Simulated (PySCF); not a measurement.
# C6H10O3: NMR shifts and electronic excitations in gas and solvents, part 2 of 2

PySCF 2.14.0. Atoms count from 0.

## Step 5: TDDFT and polarisability: CAM-B3LYP/def2-SVPD

Job settings and geometry (Å):

```
{"job": {"kind": "uv", "xc": "CAM-B3LYP", "basis": "def2-SVPD", "dynamic": true, "nstates": 6, "ntriplets": 0}, "charge": 0, "multiplicity": 1}
C      4.262491     0.205210    -0.632539
C      3.031226     0.626888    -0.365682
O      2.026461    -0.270906    -0.117463
C      0.784741     0.202256     0.139599
O      0.494036     1.363001     0.156560
C     -0.152655    -0.959596     0.401034
O     -1.445161    -0.573449     0.679164
C     -2.184417    -0.136612    -0.439579
C     -3.575387     0.223414     0.016974
H      5.050245     0.933747    -0.825668
H      4.505788    -0.858972    -0.662164
H      2.719969     1.673243    -0.320363
H      0.243754    -1.508267     1.271432
H     -0.079717    -1.652290    -0.463689
H     -2.218226    -0.945103    -1.199265
H     -1.694520     0.736602    -0.906301
H     -4.066552    -0.641679     0.486501
H     -3.535008     1.038195     0.754479
H     -4.186915     0.554492    -0.835141
```

Level: TDDFT CAM-B3LYP/def2-SVPD, vertical, gas phase, core orbitals frozen in the response.

Log:

```text
coarse grid: 15976 points
cycle   1  E = -459.4638697960  dE =  1.523e+00  |g| = 1.048e+00  |ddm| = 6.644e+00
cycle   2  E = -459.2099017256  dE =  2.540e-01  |g| = 1.616e+00  |ddm| = 3.530e+00
cycle   3  E = -459.6749581230  dE = -4.651e-01  |g| = 1.939e-01  |ddm| = 2.215e+00
cycle   4  E = -459.6806370257  dE = -5.679e-03  |g| = 8.973e-02  |ddm| = 2.923e-01
cycle   5  E = -459.6820459990  dE = -1.409e-03  |g| = 1.308e-02  |ddm| = 1.027e-01
cycle   6  E = -459.6820813011  dE = -3.530e-05  |g| = 5.346e-03  |ddm| = 3.050e-02
cycle   7  E = -459.6820881102  dE = -6.809e-06  |g| = 1.367e-03  |ddm| = 8.986e-03
final grid: 154592 points
cycle   8  E = -459.7852551723  dE = -4.284e-05  |g| = 4.330e-03  |ddm| = 9.478e-02
cycle   9  E = -459.7852540316  dE =  1.141e-06  |g| = 5.167e-03  |ddm| = 1.356e-02
cycle  10  E = -459.7852592543  dE = -5.223e-06  |g| = 5.972e-04  |ddm| = 6.399e-03
cycle  11  E = -459.7852593144  dE = -6.014e-08  |g| = 2.713e-04  |ddm| = 9.842e-04
cycle  12  E = -459.7852593266  dE = -1.216e-08  |g| = 1.180e-04  |ddm| = 4.856e-04
cycle  13  E = -459.7852593295  dE = -2.926e-09  |g| = 1.508e-05  |ddm| = 1.347e-04
cycle  14  E = -459.7852593296  dE = -7.640e-11  |g| = 6.078e-06  |ddm| = 3.646e-05
converged SCF energy = -459.7852593296

Static polarisability (au): isotropic 87.994, principal 66.091 77.335 120.556

Singlet excitations
state   eV       nm        f      main configurations
  1   5.7400    216.0   0.00139   H-1->L 0.46, H-2->L 0.30
  2   6.5410    189.5   0.45679   H->L 0.95
  3   7.0257    176.5   0.02267   H-2->L 0.41, H-1->L 0.38
  4   7.1931    172.4   0.04772   H->L+1 0.64, H->L+2 0.22
  5   7.4068    167.4   0.01457   H-1->L+1 0.80
  6   7.7118    160.8   0.10159   H->L+3 0.81, H->L+2 0.09
```

Wall time 90 s (1 thread of Intel Xeon Platinum 8488C, shared host); peak memory 1.3 GiB.

The orbitals next to the gap, with their largest atomic shares:

```
orbital      eV                      atoms
 HOMO−3  -10.89  O6 40 %, C7 13 %, O4 12 %
 HOMO−2  -10.28   O4 47 %, O6 19 %, C5 6 %
 HOMO−1   -9.18  O6 41 %, O4 12 %, C7 11 %
   HOMO   -8.85  C0 36 %, C1 27 %, O2 19 %
   LUMO    0.50  C3 25 %, O4 18 %, C0 17 %
 LUMO+1    1.22   C3 16 %, C5 13 %, C1 9 %
 LUMO+2    1.68  C8 17 %, C0 16 %, H18 8 %
```

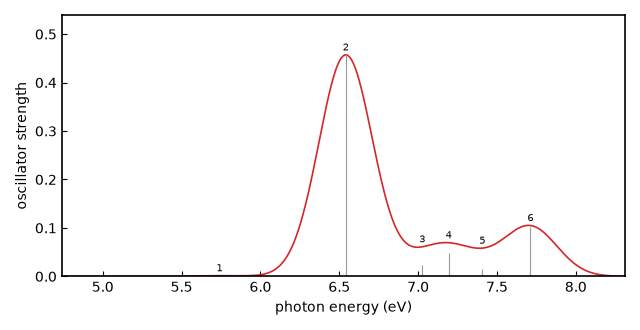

Absorption spectrum from the 6 singlet states computed; above the last one it falls off for lack of states. Lines are broadened to a width of 0.40 eV (Gaussian).

Further results of this job:

```
           property  computed
  dipole moment (D)      2.00
polarisability (Å³)     13.04
 HOMO–LUMO gap (eV)      9.35
      −ε(HOMO) (eV)      8.85
C6 with itself (au)      3301
```

## Step 6: Excited states and response: CAM-B3LYP/def2-SVPD in acetone

Same as in step 5 but for these lines:

```diff
@@ -1,2 +1,2 @@
-{"job": {"kind": "uv", "xc": "CAM-B3LYP", "basis": "def2-SVPD", "dynamic": true, "nstates": 6, "ntriplets": 0}, "charge": 0, "multiplicity": 1}
+{"job": {"kind": "uv", "xc": "CAM-B3LYP", "basis": "def2-SVPD", "solvent": "acetone", "nstates": 6, "ntriplets": 0}, "charge": 0, "multiplicity": 1}
 C      4.262491     0.205210    -0.632539
```

Method: TDDFT CAM-B3LYP/def2-SVPD, vertical, IEF-PCM acetone (non-equilibrium linear response), core orbitals frozen in the response.

Log:

```text
coarse grid: 15976 points
cycle   1  E = -459.4869712490  dE =  1.501e+00  |g| = 1.022e+00  |ddm| = 6.648e+00
cycle   2  E = -459.3019492193  dE =  1.850e-01  |g| = 1.476e+00  |ddm| = 3.368e+00
cycle   3  E = -459.6878503696  dE = -3.859e-01  |g| = 1.486e-01  |ddm| = 2.023e+00
cycle   4  E = -459.6909366949  dE = -3.086e-03  |g| = 7.925e-02  |ddm| = 2.306e-01
cycle   5  E = -459.6920335406  dE = -1.097e-03  |g| = 1.182e-02  |ddm| = 8.880e-02
cycle   6  E = -459.6920620637  dE = -2.852e-05  |g| = 4.921e-03  |ddm| = 2.584e-02
cycle   7  E = -459.6920679009  dE = -5.837e-06  |g| = 9.997e-04  |ddm| = 7.829e-03
final grid: 154592 points
cycle   8  E = -459.7951865187  dE = -4.339e-05  |g| = 4.074e-03  |ddm| = 9.449e-02
cycle   9  E = -459.7951860204  dE =  4.983e-07  |g| = 4.647e-03  |ddm| = 1.303e-02
cycle  10  E = -459.7951901550  dE = -4.135e-06  |g| = 5.300e-04  |ddm| = 5.730e-03
cycle  11  E = -459.7951902033  dE = -4.827e-08  |g| = 2.299e-04  |ddm| = 9.060e-04
cycle  12  E = -459.7951902129  dE = -9.620e-09  |g| = 9.469e-05  |ddm| = 4.433e-04
cycle  13  E = -459.7951902147  dE = -1.824e-09  |g| = 1.492e-05  |ddm| = 1.078e-04
cycle  14  E = -459.7951902148  dE = -7.140e-11  |g| = 5.690e-06  |ddm| = 3.658e-05
converged SCF energy = -459.7951902148

Static polarisability (au): isotropic 112.490, principal 88.357 104.078 145.036

Singlet excitations
state   eV       nm        f      main configurations
  1   5.8373    212.4   0.00235   H-1->L 0.48, H-2->L 0.29
  2   6.3885    194.1   0.53507   H->L 0.95
  3   7.0674    175.4   0.01709   H-2->L 0.41, H-1->L 0.37
  4   7.2249    171.6   0.06211   H->L+1 0.65, H->L+2 0.24
  5   7.5280    164.7   0.01333   H-1->L+1 0.78
  6   7.6423    162.2   0.10161   H->L+3 0.83, H->L+2 0.08
```

Wall time 72 s (1 thread of Intel Xeon Platinum 8488C, shared host); peak memory 1.4 GiB.

In short: HOMO -8.79 eV, LUMO 0.52 eV; lowest singlet 5.84 eV.

## Step 7: Ultraviolet spectrum: CAM-B3LYP/def2-SVPD in methanol

Same as in step 6 but for these lines:

```diff
@@ -1,2 +1,2 @@
-{"job": {"kind": "uv", "xc": "CAM-B3LYP", "basis": "def2-SVPD", "solvent": "acetone", "nstates": 6, "ntriplets": 0}, "charge": 0, "multiplicity": 1}
+{"job": {"kind": "uv", "xc": "CAM-B3LYP", "basis": "def2-SVPD", "solvent": "methanol", "nstates": 6, "ntriplets": 0}, "charge": 0, "multiplicity": 1}
 C      4.262491     0.205210    -0.632539
```

With the program's defaults for keys left out, this is: TDDFT CAM-B3LYP/def2-SVPD, vertical, IEF-PCM methanol (non-equilibrium linear response), core orbitals frozen in the response.

Log:

```text
coarse grid: 15976 points
cycle   1  E = -459.4876714888  dE =  1.500e+00  |g| = 1.021e+00  |ddm| = 6.648e+00
cycle   2  E = -459.3042877731  dE =  1.834e-01  |g| = 1.472e+00  |ddm| = 3.366e+00
cycle   3  E = -459.6882496872  dE = -3.840e-01  |g| = 1.475e-01  |ddm| = 2.020e+00
cycle   4  E = -459.6912828311  dE = -3.033e-03  |g| = 7.896e-02  |ddm| = 2.291e-01
cycle   5  E = -459.6923715506  dE = -1.089e-03  |g| = 1.180e-02  |ddm| = 8.847e-02
cycle   6  E = -459.6923999543  dE = -2.840e-05  |g| = 4.911e-03  |ddm| = 2.573e-02
cycle   7  E = -459.6924057708  dE = -5.817e-06  |g| = 9.906e-04  |ddm| = 7.808e-03
final grid: 154592 points
cycle   8  E = -459.7955227212  dE = -4.340e-05  |g| = 4.069e-03  |ddm| = 9.448e-02
cycle   9  E = -459.7955222358  dE =  4.854e-07  |g| = 4.636e-03  |ddm| = 1.303e-02
cycle  10  E = -459.7955263487  dE = -4.113e-06  |g| = 5.285e-04  |ddm| = 5.718e-03
cycle  11  E = -459.7955263967  dE = -4.805e-08  |g| = 2.288e-04  |ddm| = 9.047e-04
cycle  12  E = -459.7955264063  dE = -9.561e-09  |g| = 9.395e-05  |ddm| = 4.429e-04
cycle  13  E = -459.7955264081  dE = -1.792e-09  |g| = 1.495e-05  |ddm| = 1.072e-04
cycle  14  E = -459.7955264081  dE = -7.208e-11  |g| = 5.687e-06  |ddm| = 3.678e-05
converged SCF energy = -459.7955264081

Static polarisability (au): isotropic 113.450, principal 89.379 105.186 145.784

Singlet excitations
state   eV       nm        f      main configurations
  1   5.8415    212.2   0.00233   H-1->L 0.48, H-2->L 0.29
  2   6.3954    193.9   0.52979   H->L 0.95
  3   7.0706    175.4   0.01686   H-2->L 0.41, H-1->L 0.37
  4   7.2282    171.5   0.06151   H->L+1 0.65, H->L+2 0.24
  5   7.5318    164.6   0.01302   H-1->L+1 0.78
  6   7.6468    162.1   0.10297   H->L+3 0.84
```

Wall time 72 s (1 thread of Intel Xeon Platinum 8488C, shared host); peak memory 1.5 GiB.

This run: HOMO -8.79 eV, LUMO 0.52 eV; lowest singlet 5.84 eV.

## Step 8: Comparing the runs: NMR shifts

Shifts (ppm) of some atoms, chosen among heavy atoms and hydrogens apart, means over like atoms, with basis size and wall time:

```
                      run     C3     C0    C5    H9   H12     O4     O2  functions  time
 PBE0/pcSseg-1 in acetone  175.5  103.2  69.4  5.03  4.28  413.4  259.0        203  35 s
PBE0/pcSseg-1 in methanol  175.6  103.3  69.4  5.04  4.28  412.8  259.2        203  34 s
```

The continuum's effect on the ground state:

```
 solvent      ε  polarisation energy (Eh)  μ (D)
 acetone  20.49                   -0.0109   2.58
methanol  32.61                   -0.0113   2.61
```

## Step 9: Run by run: electronic excitations

Excitations and ground-state properties, with basis size and wall time:

```
                            run  lowest singlet (eV)  brightest (eV)      f  gap (eV)  α (Å³)  μ (D)  functions  time
            CAM-B3LYP/def2-SVPD                 5.74            6.54  0.457      9.35   13.04   2.00        269  90 s
 CAM-B3LYP/def2-SVPD in acetone                 5.84            6.39  0.535      9.32   16.67   2.83        269  72 s
CAM-B3LYP/def2-SVPD in methanol                 5.84            6.40  0.530      9.32   16.81   2.87        269  72 s
```

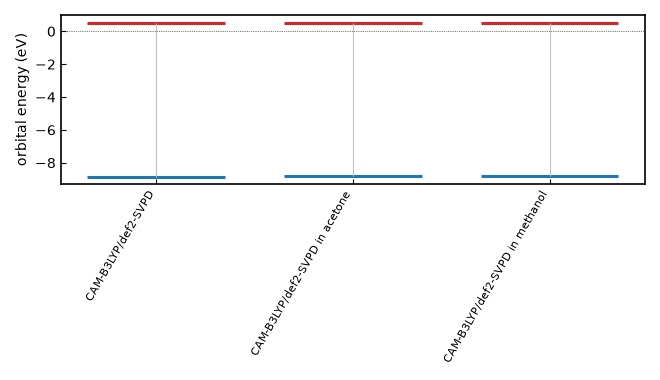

HOMO (blue) and LUMO (red) run by run.

The continuum's effect on the ground state:

```
 solvent      ε  polarisation energy (Eh)  μ (D)
 acetone  20.49                   -0.0115   2.83
methanol  32.61                   -0.0120   2.87
```

## Step 10: Summary of results

What follows sums up all 2 parts.

| quantity | value |
| --- | --- |
| point group | C1 |
| rotational constants (main isotopes) | 6.02, 0.65, 0.62 GHz |
| 13C shifts against TMS (PBE0/pcSseg-1, acetone) | 175.5, 148.0, 103.2, 69.4, 68.1, 17.5 ppm |
| 1H shifts against TMS (PBE0/pcSseg-1, acetone, means over atoms taken as alike) | 7.79, 5.25, 5.03, 4.28, 3.50, 1.28 ppm |
| 17O shifts against H2O (PBE0/pcSseg-1, acetone) | 413.4, 259.0, 37.7 ppm |
| lowest singlet (CAM-B3LYP/def2-SVPD) | 5.74 eV (216 nm), f = 0.001 |
| brightest single state of those computed | state 2, 6.54 eV, f = 0.457 |
| range of the shift of O4 | 412.8 to 413.4 ppm |
| range of the lowest singlet | 5.74 to 5.84 eV |

What this shows: Over 8 steps the energy fell by 0.226 eV; of the close pairs, O2–C3 changed most, 1.302 to 1.353 Å. The most deshielded hydrogen is H11 (hydrogen on an alkene carbon bearing oxygen), at 7.79 ppm: attached to an sp2 carbon and in the plane of the double bond. At PBE0/pcSseg-1: The largest span, 688 ppm, is at O4, where the paramagnetic term is -476 ppm. The lowest singlet, at 5.74 eV, is HOMO−1→LUMO 0.46, HOMO−2→LUMO 0.30 and is weak; of the 6 states computed, the strongest absorption comes from state 2 at 6.54 eV. Across the 2 runs the shift of O4 moves most, between 412.8 (PBE0/pcSseg-1 in methanol) and 413.4 ppm (PBE0/pcSseg-1 in acetone). The continuum holds electrostatics alone: no hydrogen bonds to the solvent, and the gas-phase geometry is kept. The lowest singlet runs from 5.74 eV (CAM-B3LYP/def2-SVPD) to 5.84 eV (CAM-B3LYP/def2-SVPD in methanol), while the orbital gap spans 9.32 to 9.35 eV. The lowest state need not be the same one in every run.
